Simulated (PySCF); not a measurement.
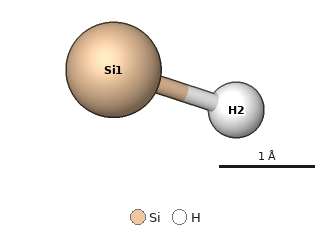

*The structure (ball-and-stick view, seen at a tilt; atoms are numbered from 1 in the order of the input).*

Bond lengths as drawn: H–Si 1.53 Å.

# Single-point calculation, with input and output: SiH

- system: SiH, multiplicity 2
- method: CAM-B3LYP/cc-pVTZ, UKS (PySCF 2.14.0)

The geometry was optimised with PBE0-D4/def2-TZVP.

### The input (run.py)
```python
from pyscf import gto, dft

mol = gto.M(
    atom='''
Si    -1.009671     1.078117    -0.422520
H     -1.366629    -1.749811    -0.927708
''',
    verbose=3,
    charge=0,
    spin=1,
    max_memory=1860,
    unit='bohr',
    basis='cc-pvtz',
)

ks = dft.UKS(mol)
ks.xc = 'cam-b3lyp'
ks.conv_tol = 1e-10
ks.grids.level = 5
ks.kernel()
if not ks.converged:
    ks = ks.newton().run(ks.mo_coeff, ks.mo_occ)

e_tot = ks.e_tot
print('E(%s) = %.9f' % ('CAM-B3LYP', e_tot))
```

Hardware: 1 thread of Arm Neoverse V1, 24 GiB of memory available, shared host.

Launch command:
```bash
OMP_NUM_THREADS=1 python run.py
```

### Output
```
[file] SyntaxWarning: invalid escape sequence '\W'
  S = {(paw_set(r)[0], bool(re.search(r"spin_orbit\W+true|paw_fr", str((r.get("files") or {}).get("input") or "")) or re.search("(?i)spin.orbit\W+(value\W+)?(true|yes)|value\W+spin-orbit", json.dumps(r.get("inputs"), default=str)))) for r in records}

WARN: HOMO -0.111334966433112 >= LUMO -0.111334966433111

converged SCF energy = -289.998135023606  <S^2> = 0.75578782  2S+1 = 2.0057795
E(CAM-B3LYP) = -289.998135024
```

### Summary

```tsv
quantity	value
outcome	converged
total energy	−289.998135 hartree
basis functions	48
⟨S²⟩	0.756
dipole moment	0.11 D
wall time	4.8 s
peak memory	0.26 GiB
```
